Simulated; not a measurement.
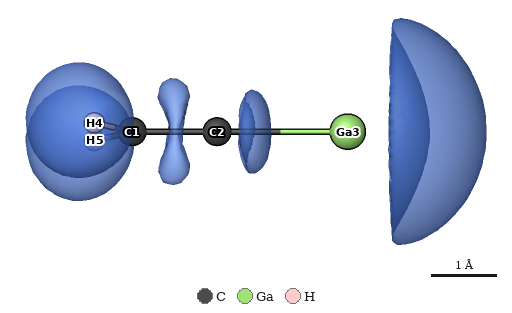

Figure. C₂H₂Ga (SMILES C=[C][Ga]) (doublet). Isosurface of the electron localisation function at 0.85 (blue), seen from one side. Core shells and regions of very low density are left out.

Geometry: B3LYP-D3(BJ)/6-311G**.

All numbers below come from isolated molecule in a Gaussian basis; Kohn-Sham density functional theory, functional PBE0.

```yaml
atoms:
  - { symbol: C, position_ang: [-1.7022, -0.4210, 0.6471] }
  - { symbol: C, position_ang: [-0.4539, -0.8205, 0.6381] }
  - { symbol: Ga, position_ang: [1.4674, -1.4373, 0.6226] }
  - { symbol: H, position_ang: [-2.0247, 0.4804, 1.1754] }
  - { symbol: H, position_ang: [-2.4949, -0.9655, 0.1268] }
```

Q: Where are the electrons localised?

A: The surface consists of one region between bonded C–C atoms (shared pairs), two regions around hydrogen nuclei, one lobe of the valence shell of C pointing towards Ga (polar bonds) and one lobe on Ga, pointing away from the bonds (non-bonding electrons).

Values along some short contacts:
C–C (1.31 Å): the ELF peaks at about 0.90 between the atoms; a short, multiple covalent bond. C–Ga (2.02 Å): the ELF peaks at about 0.95 in the valence shell of C, 0.7 Å from its nucleus, and is about 0.45 at the midpoint.

Time and hardware: the run behind this (5 atoms in its input) needed 5.4 s of wall time on 2 threads of AMD EPYC 7R43 (Zen 3). Launch command: `dft run input.yaml --threads 2 --pin off --max-ram 4350MiB --events-out events.jsonl --progress --plain --runs-dir runs`. The host was shared with other jobs. The program was a development build.
